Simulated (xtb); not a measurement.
**CH4FGeO (SMILES C[O][GeH][F]): levels of theory compared**

We compute a comparison of 4 runs (GFN-FF, GFN2-xTB, GFN0-xTB, GFN1-xTB) of CH4FGeO. 

Program for the calculation: xtb 6.7.1.

2 further runs of the same task are left out: 1 that didn't finish, 1 set aside as unsound or not needed.

### Step 1. Starting point

CH4FGeO: 8 atoms, total charge 0, spin state doublet. As SMILES, `C[O][GeH][F]`. The shape was relaxed beforehand at GFN2-xTB. This is one conformer, not always the lowest.

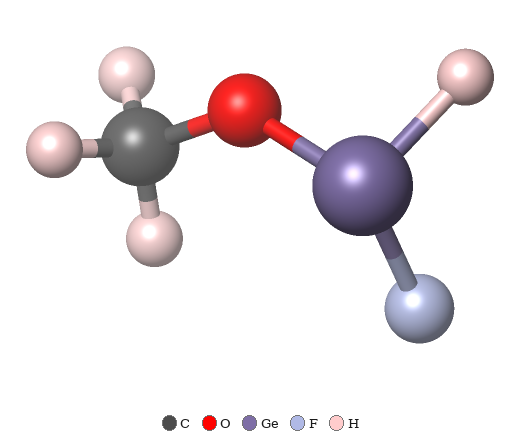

Viewed from a chosen angle; carbon dark grey, oxygen red, germanium purple, fluorine light blue, hydrogen pink.

### Step 2. Energy and forces at GFN-FF (run 1)

input.xyz reads:

```xyz
8
CH4FGeO
C     -0.65699     0.99363     0.23776
O      0.53474     0.27184     0.13753
Ge     1.06390    -1.41732     0.33501
F     -0.15686    -2.30245    -0.71084
H     -0.57173     1.85865    -0.42707
H     -0.80394     1.35733     1.25960
H     -1.51940     0.39562    -0.06702
H      2.20257    -1.21441    -0.82069
```

Run with:

```sh
$ xtb --grad -u 1 --gff --parallel 1 -- input.xyz > out.txt 2> xtb.err
```

The log of the run:

```text
* xtb version 6.7.1
[...]
         ::                     SUMMARY                     ::
         :::::::::::::::::::::::::::::::::::::::::::::::::::::
         :: total energy              -0.859410263094 Eh    ::
         :: gradient norm              0.067920588696 Eh/a0 ::
         ::.................................................::
         :: bond energy               -0.825071622741 Eh    ::
         :: angle energy               0.019756088756 Eh    ::
         :: torsion energy             0.001105751511 Eh    ::
         :: repulsion energy           0.033232695182 Eh    ::
         :: electrostat energy        -0.085631232521 Eh    ::
         :: dispersion energy         -0.002567993693 Eh    ::
         :: HB energy                  0.000000000000 Eh    ::
         :: XB energy                  0.000000000000 Eh    ::
         :: bonded atm energy         -0.000233949588 Eh    ::
         :: external energy            0.000000000000 Eh    ::
         :: add. restraining           0.000000000000 Eh    ::
         :: total charge               0.000000000000 e     ::
[...]
molecular dipole:
                 x           y           z       tot (Debye)
 q only:        0.203       0.565       0.595       2.150
           -------------------------------------------------
          | TOTAL ENERGY               -0.859410263094 Eh   |
          | GRADIENT NORM               0.067920588696 Eh/α |
           -------------------------------------------------
########################################################################
[WARNING] Runtime exception occurred
-1- gfnff_setup: Could not read topology file.
########################################################################
[...]
```

Standard error:

```text
normal termination of xtb
```

Wall time 0.009 s (1 thread of Arm Neoverse V2, shared host).

### Step 3. Energy and forces at GFN2-xTB (run 2)

.CHRG reads:

```
0
```

.UHF reads:

```
1
```

input.xyz reads:

```xyz
8

C     -0.65699000     0.99363000     0.23776000
O      0.53474000     0.27184000     0.13753000
Ge     1.06390000    -1.41732000     0.33501000
F     -0.15686000    -2.30245000    -0.71084000
H     -0.57173000     1.85865000    -0.42707000
H     -0.80394000     1.35733000     1.25960000
H     -1.51940000     0.39562000    -0.06702000
H      2.20257000    -1.21441000    -0.82069000
```

Run with:

```sh
$ xtb --json --grad --gfn 2 -- input.xyz > xtb.out 2> xtb.err
```

The log of the run:

```text
* xtb version 6.7.1
[...]
          :  # basis functions                  26          :
[...]
          :  # electrons                        25          :
[...]
          :  Hamiltonian                  GFN2-xTB          :
[...]
          :  net charge                          0          :
          :  unpaired electrons                  1          :
[...]
   *** convergence criteria satisfied after 13 iterations ***
[...]
         ::                     SUMMARY                     ::
         :::::::::::::::::::::::::::::::::::::::::::::::::::::
         :: total energy             -14.938934607276 Eh    ::
         :: gradient norm              0.000446224166 Eh/a0 ::
         :: HOMO-LUMO gap              5.786688864150 eV    ::
         ::.................................................::
         :: SCC energy               -15.002604746577 Eh    ::
         :: -> isotropic ES            0.018813204111 Eh    ::
         :: -> anisotropic ES          0.001128900142 Eh    ::
         :: -> anisotropic XC          0.001402217340 Eh    ::
         :: -> dispersion             -0.003480287629 Eh    ::
         :: repulsion energy           0.063670139301 Eh    ::
         :: add. restraining           0.000000000000 Eh    ::
         :: total charge              -0.000000000000 e     ::
         :::::::::::::::::::::::::::::::::::::::::::::::::::::
[...]
        13        1.0000           -0.3787162             -10.3054 (HOMO)
        14                         -0.1660593              -4.5187 (LUMO)
[...]
     #   Z          covCN         q      C6AA      α(0)
     1   6          3.636     0.046    20.168     6.462
     2   8          1.629    -0.337    19.676     5.987
     3  32          2.372     0.376   223.453    29.931
     4   9          0.708    -0.306    12.406     4.159
     5   1          0.924     0.068     2.111     2.272
     6   1          0.924     0.049     2.330     2.387
     7   1          0.924     0.053     2.278     2.360
     8   1          0.874     0.051     2.321     2.386
[...]
molecular dipole:
                 x           y           z       tot (Debye)
 q only:        0.358       0.528       0.560
   full:        0.291       0.633       0.756       2.613
molecular quadrupole (traceless):
[...]
          | TOTAL ENERGY              -14.938934607276 Eh   |
          | GRADIENT NORM               0.000446224166 Eh/α |
          | HOMO-LUMO GAP               5.786688864150 eV   |
           -------------------------------------------------
[...]
```

Standard error:

```text
normal termination of xtb
```

Wall time 0.017 s (1 thread of Arm Neoverse V2, shared host).

### Step 4. Energy and forces at GFN0-xTB (run 3)

.CHRG is that of step 3.

.UHF is that of step 3.

coord reads:

```
$coord
     -1.241531166618      1.877688569212      0.449301283391  c
      1.010512147882      0.513703149718      0.259894033920  o
      2.010479623989     -2.678346630955      0.633077149011  ge
     -0.296422439909     -4.350999915645     -1.343292918429  f
     -1.080413117232      3.512339461536     -0.807045336044  h
     -1.519226420632      2.564981960738      2.380299026579  h
     -2.871249873756      0.747613449424     -0.126649444872  h
      4.162254070317     -2.294902303007     -1.550879333219  h
$end
```

Run with:

```sh
$ xtb coord --grad --gfn 0 -P 1 | tee xtb.out
```

The log of the run:

```text
* xtb version 6.7.1
[...]
          :  # basis functions                  30          :
[...]
          :  # electrons                        25          :
[...]
 Zeroth order Hamiltonian       ...        0 min,  0.000 sec ( 16.719%)
[...]
         ::                     SUMMARY                     ::
         :::::::::::::::::::::::::::::::::::::::::::::::::::::
         :: total energy             -13.465768945478 Eh    ::
         :: gradient norm              0.034221122332 Eh/a0 ::
         :: HOMO-LUMO gap              5.115524362163 eV    ::
         ::.................................................::
         :: H0 energy                -13.385298259160 Eh    ::
         :: repulsion energy           0.072491143702 Eh    ::
         :: electrostat energy        -0.139064194542 Eh    ::
         :: -> Gsolv                   0.000000000000 Eh    ::
         ::    -> Gsasa                0.000000000000 Eh    ::
         ::    -> Gshift               0.000000000000 Eh    ::
         :: dispersion energy         -0.001525389134 Eh    ::
         :: short-range corr.         -0.012372246343 Eh    ::
         :: add. restraining           0.000000000000 Eh    ::
         :: total charge              -0.000000000000 e     ::
         :::::::::::::::::::::::::::::::::::::::::::::::::::::
[...]
        13        1.0000           -0.3840684             -10.4510 (HOMO)
        14                         -0.1960764              -5.3355 (LUMO)
[...]
     #   Z          covCN         q      C6AA      α(0)
     1   6          3.636    -0.012    23.625     7.069
     2   8          1.629    -0.506    22.856     6.466
     3  32          2.372     0.641   234.463    30.356
     4   9          0.708    -0.287    12.233     4.030
     5   1          0.924     0.086     1.915     2.164
     6   1          0.924     0.064     2.148     2.292
     7   1          0.924     0.073     2.050     2.239
     8   1          0.874    -0.060     4.353     3.267
[...]
          | TOTAL ENERGY              -13.465768945478 Eh   |
          | GRADIENT NORM               0.034221122332 Eh/α |
          | HOMO-LUMO GAP               5.115524362163 eV   |
           -------------------------------------------------
[...]
```

Standard error:

```text
normal termination of xtb
```

Run time: 0.017 s. Hardware: 1 thread of Arm Neoverse V2, shared host.

### Step 5. Energy and forces at GFN1-xTB (run 4)

start.xyz reads:

```xyz
8
CH4FGeO
C     -0.65699     0.99363     0.23776
O      0.53474     0.27184     0.13753
Ge     1.06390    -1.41732     0.33501
F     -0.15686    -2.30245    -0.71084
H     -0.57173     1.85865    -0.42707
H     -0.80394     1.35733     1.25960
H     -1.51940     0.39562    -0.06702
H      2.20257    -1.21441    -0.82069
```

Run with:

```sh
$ xtb start.xyz --uhf 1 --gfn 1 --json --grad | tee run.log
```

The log of the run:

```text
* xtb version 6.7.1
[...]
          :  # basis functions                  30          :
[...]
          :  # electrons                        25          :
[...]
          :  Hamiltonian                  GFN1-xTB          :
[...]
          :  net charge                          0          :
          :  unpaired electrons                  1          :
[...]
   *** convergence criteria satisfied after 12 iterations ***
[...]
         ::                     SUMMARY                     ::
         :::::::::::::::::::::::::::::::::::::::::::::::::::::
         :: total energy             -15.748432585273 Eh    ::
         :: gradient norm              0.044453344215 Eh/a0 ::
         :: HOMO-LUMO gap              4.727792173298 eV    ::
         ::.................................................::
         :: SCC energy               -15.812565800286 Eh    ::
         :: -> electrostatic           0.075269804760 Eh    ::
         :: repulsion energy           0.066003896238 Eh    ::
         :: dispersion energy         -0.001870681225 Eh    ::
         :: halogen bond corr.         0.000000000000 Eh    ::
         :: add. restraining           0.000000000000 Eh    ::
         :: total charge              -0.000000000000 e     ::
         :::::::::::::::::::::::::::::::::::::::::::::::::::::
[...]
        13        1.0000           -0.3862634             -10.5108 (HOMO)
        14                         -0.2125202              -5.7830 (LUMO)
[...]
     #   Z sym  total        # sym  WBO       # sym  WBO       # sym  WBO
 ---------------------------------------------------------------------------
     1   6      3.924 --     7      0.980     6      0.975     5      0.966
                             2      0.954
     2   8      2.197 --     3      1.102     1      0.954
     3  32      3.066 --     2      1.102     4      1.023     8      0.866
     4   9      1.126 --     3      1.023
     5   1      1.017 --     1      0.966
     6   1      1.015 --     1      0.975
     7   1      1.009 --     1      0.980
     8   1      0.980 --     3      0.866
 ---------------------------------------------------------------------------
[...]
          | TOTAL ENERGY              -15.748432585273 Eh   |
          | GRADIENT NORM               0.044453344215 Eh/α |
          | HOMO-LUMO GAP               4.727792173298 eV   |
           -------------------------------------------------
[...]
```

Standard error:

```text
normal termination of xtb
```

It took 0.017 s on 1 thread of Arm Neoverse V2, shared host.

### Step 6. The series

| run | level | energy (Eh) | dipole moment (D) | dispersion energy (kJ/mol) | largest force (eV/Å) | wall time |
| --- | --- | --- | --- | --- | --- | --- |
| 1 | GFN-FF | -0.859410 | 2.15 | -6.74 | 2.116 | 0.009 s |
| 2 | GFN2-xTB | -14.938935 | 2.61 | -9.14 | 0.016 | 0.017 s |
| 3 | GFN0-xTB | -13.465769 | 3.71 | -4.00 | 0.975 | 0.017 s |
| 4 | GFN1-xTB | -15.748433 | 2.79 | -4.91 | 1.730 | 0.017 s |

### Step 7. Summary of results

```
                          quantity         value
               run 4: total energy  -15.74843 Eh
              run 4: dipole moment        2.79 D
run 4: HOMO energy (partly filled)     -10.51 eV
                run 4: LUMO energy      -5.78 eV
          run 4: dispersion energy  -4.91 kJ/mol
   run 4: largest force on an atom    1.730 eV/Å
```

The dipole moment (its size) runs from 2.15 D (GFN-FF) to 3.71 D (GFN0-xTB). Force-field and semi-empirical energies have zeros of their own, so their totals don't compare. All runs together took 0.06 s, the longest 0.017 s.
